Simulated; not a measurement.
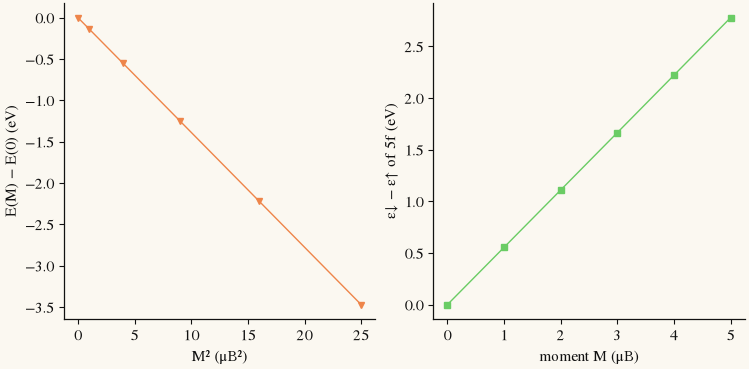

For Bk²⁺ in [Rn] 5f9, the spin moment of the 5f shell is fixed at a series of values. Method: scalar-relativistic Kohn-Sham, PBE, spin-polarised, spherical densities, finite nucleus; computed with the in-house radial solver. The plot shows the energy and the exchange splitting.

### What is the spin-polarisation energy, and which exchange integral follows?

The energy falls with the moment, to −3.47 eV at M = 5 μB, the largest moment run, in line with Hund's first rule (at fractional spins the functional's fractional-spin error adds to the fall). A fit E = −I M²/4 gives an exchange integral I of about 0.56 eV, and the exchange splitting grows nearly in proportion to M, to 2.78 eV (0.56 eV per μB).

Cost: 6 timed runs behind this took 0.36 to 0.37 s of wall time each (median 0.37 s), on one thread (processor not recorded).
